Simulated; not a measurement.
# Scatterers in a linear Bi chain, part 5 of 5

Which defect blocks the current most, and in which spin?

DFT PBEsol, plane waves, PAW; relaxation of a chain's period (the session's first sound run).

So far, transmission at the energy nearest the Fermi level, one spin: step 5 (transmission, 14 atoms, defect HH set into the chain) 0.752; step 8 (the open system, 16 atoms, defect CCCC set into the chain) 1.97.

**10. The same system on other settings: output.transmission.reduced_basis = false**

This step: DFT PBEsol, plane waves, PAW; transmission of a junction in a chain; changed: output.transmission.reduced_basis = false.

System of this step: linear Bi chain, HH set into the chain. The cell holds 14 atoms: 12 Bi and 2 H. Cell: a = 7.500 Å, b = 7.500 Å, c = 35.334 Å, α = 90.0°, β = 90.0°, γ = 90.0°. Regions: held atoms, 7 atoms (7 Bi); free atoms, 7 atoms (5 Bi and 2 H). Vacuum lies along a and b. The structure's axis is c.

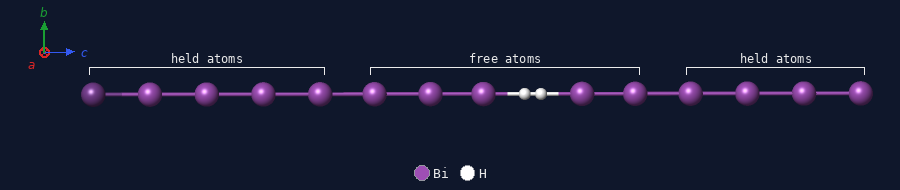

The cell of this step (bismuth purple, hydrogen white). Some periodic images of atoms are drawn too.

The atoms of the transmission run (HH set into the chain) are kept and the input is varied, to see whether the result depends on it. The ELF is not written this time.

Contents of input.yaml:

```yaml
crystal:
  lattice:
    - [7.5, 0.0, 0.0]
    - [0.0, 7.5, 0.0]
    - [0.0, 0.0, 35.3340220105]
  atoms:
    - { symbol: Bi, position: [0.5, 0.5, 0.0] }
    - { symbol: Bi, position: [0.5, 0.5, 0.079799912] }
    - { symbol: Bi, position: [0.5, 0.5, 0.159599823] }
    - { symbol: Bi, position: [0.5, 0.5, 0.239399735] }
    - { symbol: Bi, position: [0.5, 0.5, 0.315951802] }
    - { symbol: Bi, position: [0.5, 0.5, 0.3946887957] }
    - { symbol: Bi, position: [0.5, 0.5, 0.4692401015] }
    - { symbol: Bi, position: [0.5, 0.5, 0.6079327515] }
    - { symbol: Bi, position: [0.5, 0.5, 0.6825759801] }
    - { symbol: Bi, position: [0.5, 0.5, 0.760600265] }
    - { symbol: Bi, position: [0.5, 0.5, 0.840400177] }
    - { symbol: Bi, position: [0.5, 0.5, 0.920200088] }
    - { symbol: H, position: [0.5, 0.5, 0.5272276468] }
    - { symbol: H, position: [0.5, 0.5, 0.5500808192] }
kpoints:
  mp_grid: { grid: [1, 1, 4] }
scf:
  occupations: { method: fermi_dirac, width: 0.05 }
hamiltonian:
  xc: pbesol
output:
  transmission:
    e_range: [-2, 2]
    de: 0.035
    kmesh: [1, 1]
    reduced_basis: false
    leads: [[11, 0]]
  dos: { projected: true, e_range: [-4, 3] }
  write_potential: true
  write_density: true
  volumetric_format: npy
```

Started as:

```
$ dft run input.yaml --threads 4 --pin off --max-ram 8192MiB --backend cpu --events-out ev --progress --plain --runs-dir out
```

Numbers of over 12 decimals in the logs are rounded to 6 here.

Output:

```text
[...]
Crystal: 14 atoms, lattice volume = 1987.539 Å³
Basis set: ecut = 420 eV, 38879 PW (Γ)
Bands: 110, of which v1, the nominal top of the filled ones, is band 91 counted from 1 (90 counted from 0)
Symmetry: 8 space group operations
[...]
k-points: 3 of 4 (time reversal used)
[...]
SCF iter   1: F=—  HF=-146917.528145 eV  |F-HF|=—  |Δ(HF+E_count)|=         —  Δρ=2.90e-3  dr2=1.07e0  ethr=1.77e-3  ⟨swp⟩=7.3  Hψ=1319  notcnv=0  defer=5
[...]
SCF iter  10: F=-146917.425250 eV  HF=-146917.425250 eV  |F-HF|=4.41e-8  |Δ(HF+E_count)|=   1.70e-8  Δρ=7.34e-7  dr2=5.33e-8  ethr=5.49e-11  ⟨swp⟩=14.0  Hψ=1171  notcnv=0
SCF 1 converged in 10 iterations: F = -146917.425250 eV  dr2 = 5.33e-8
[...]
transmission: 7 of 65 steps passed
transmission: 13 of 65 steps passed
[...]
transmission: 65 of 65 steps passed
[...]
SCF converged after 10 iterations
Free energy (F): -146917.425250 eV
[...]
Internal energy: -146917.289937 eV  (E = F + TS)
E sigma→0 (E₀):  -146917.357593 eV
Entropy (-TS):   -0.135313 eV (-9.665 meV/atom)
Fermi energy:    -1.501402 eV
[...]
--- Band table (eV) ---
  k-point 0: bands = [... 87 lower, -1.9859, -1.9859, -1.5932, -1.5932, -1.1242, -1.1242, -1.0960, -0.7285, ... 15 higher]
  k-point 1: bands = [... 87 lower, -2.0014, -2.0014, -1.5693, -1.5693, -1.4685, -1.1565, -1.1565, -0.6939, ... 15 higher]
  k-point 2: bands = [... 87 lower, -2.0164, -2.0164, -1.8534, -1.5442, -1.5442, -1.1885, -1.1885, -0.6591, ... 15 higher]
--- Transmission ---
  basis      : 497 plane waves across, 65 finite elements along
  points     : 1, standing for a mesh of 1 x 1
[...]
filled         : 22.1 meV under the level at which it is neutral
    channels       : 3.000000e0 a spin
[...]
junction   : crystal 0 to crystal 0, 0.70 to 33.21 Å
    transmission   : 7.518816e-1 a spin
    conductance    : 1.0358e14 S/m² at 300 K (1.0358e14 on every other energy)
[...]
resistance     : 7.2348e-3 Ω µm² beyond half of each lead's own
```

The job ended after 7.1 min (4 threads of Arm Neoverse V1, shared host; peak memory 3.4 GiB; 28 min of CPU time).

Numbers from this step:

```
energy at zero smearing                                      : -146917.3576 eV
transmission at the energy nearest the Fermi level, one spin : 0.7519
step of the lead's Hamiltonian                               : 59.8 meV
conductance of the junction                                  : 0.7520 G₀
```

Transmission, one spin against energy, zero at the Fermi level:

| energy (eV) | transmission, one spin |
| --- | --- |
| -2.000 | 0.655 |
| -1.790 | 0.665 |
| -1.615 | 0.675 |
| -1.405 | 0.702 |
| -1.195 | 0.723 |
| -0.985 | 0.725 |
| -0.810 | 0.724 |
| -0.600 | 0.724 |
| -0.390 | 0.726 |
| -0.215 | 0.734 |
| -0.005 | 0.752 |
| 0.170 | 0.759 |
| 0.205 | 0.758 |
| 0.415 | 0.743 |
| 0.590 | 0.726 |
| 0.800 | 0.711 |
| 1.010 | 0.704 |
| 1.185 | 0.702 |
| 1.395 | 0.702 |
| 1.605 | 0.706 |
| 1.815 | 0.729 |
| 1.885 | 0.742 |

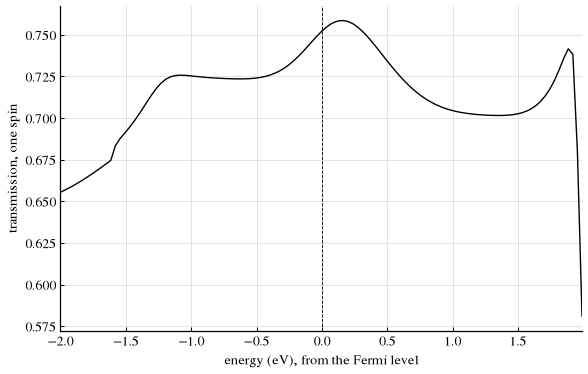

Transmission, one spin, plotted against energy.

Table of open channels of the lead, one spin by energy, zero at the Fermi level:

| energy (eV) | open channels of the lead, one spin |
| --- | --- |
| -2.000 | 1 |
| -1.510 | 3 |
| -0.985 | 3 |
| -0.495 | 3 |
| -0.005 | 3 |
| 0.485 | 3 |
| 1.010 | 3 |
| 1.500 | 3 |

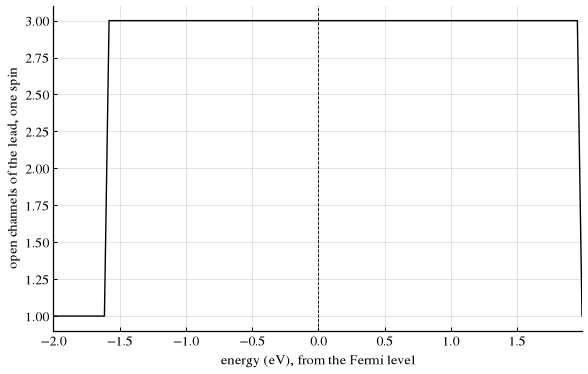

Open channels of the lead, one spin against energy.

It took 7.1 min against 64 s for the run it varies, and the conductance is 0.752 G₀ against 0.752 G₀.

The transmission at the energy nearest the Fermi level, one spin, channels at the energy nearest the Fermi level, one spin, step of the lead's Hamiltonian and conductance of the junction stay within 0.2 % plus 0.001 of the run it varies.

**11. Outcome**

- conductance of the perfect wire: 3.00 G₀
- conductance, HH set into the chain: 0.752 G₀
- thermopower, HH set into the chain: -0.682 μV/K
- conductance, CCCC set into the chain: 1.97 G₀
- thermopower, CCCC set into the chain: 0.0568 μV/K

In words: The lowest conductance comes with HH set into the chain (0.752 G₀) and the highest with CCCC set into the chain (1.97 G₀). With HH set into the chain, 25 % of the conductance of that run's own lead (3.00 G₀) is left. With CCCC set into the chain, 66 % of the conductance of that run's own lead (3.00 G₀) is left. Transport is coherent and elastic here: the atoms are frozen, so scattering by vibrations plays no part. The free region is short: held atoms still bear up to 0.9 eV/Å after a relaxation, and in that cell it isn't centred on the defect. Spin-orbit coupling is left out, which matters for the bands of heavy atoms. In 3 runs the program finds the step of the lead's Hamiltonian too large, so longer leads may change the transmission. The lead's cell of one atom keeps the chain straight and evenly spaced; a zigzag or dimerised form may lie lower.

[Logs are printed without paths, hosts, clocks, repeated set-up lines and the standing remarks that a program may print on its own settings, such as how far it seeks lower states.]

[Hosts, paths, dates, database ids (printed as entryN), source tags and the programs' standing remarks are cut or masked in the printed files.]
